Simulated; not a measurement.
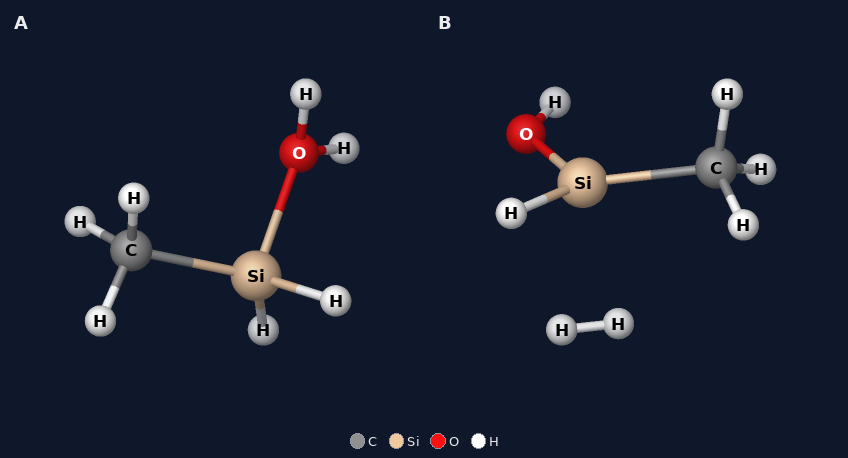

2 stationary structures of one formula. Charge +1, singlet. Geometries: PBE0-D4/def2-TZVP. Electronic energies: RHF-CCSD(T) (frozen core)/def2-TZVPP, without zero-point energy. No frequency run is at hand to confirm each as a minimum. Each is one conformer, not always the lowest.

Question: Which is lowest in energy, and by how much?

Answer: A is lowest; B lies 15.1 kcal/mol above it.

Give E(B) − E(A) in kcal/mol at these levels too: ωB97M-V/def2-TZVPP; PBE0-D4/def2-TZVPP; RHF-CCSD(T) (frozen core)/def2-TZVPP; B3LYP-D4/def2-TZVPP; PBE0-D4/def2-TZVP; r2SCAN-D4/def2-TZVPP; PBE-D4/def2-TZVPP.

| level | E(B) − E(A) (kcal/mol) |
| --- | --- |
| ωB97M-V/def2-TZVPP | +14.0 |
| PBE0-D4/def2-TZVPP | +14.5 |
| RHF-CCSD(T) (frozen core)/def2-TZVPP | +15.1 |
| B3LYP-D4/def2-TZVPP | +12.7 |
| PBE0-D4/def2-TZVP | +13.9 |
| r2SCAN-D4/def2-TZVPP | +12.6 |
| PBE-D4/def2-TZVPP | +11.9 |

Timing: 14 timed runs behind this (inputs of 10 atoms) took 1.8 to 48 s of wall time each (median 3.6 s), on 2 threads of Arm Neoverse V2. The hosts were shared with other jobs. The program was a development build.
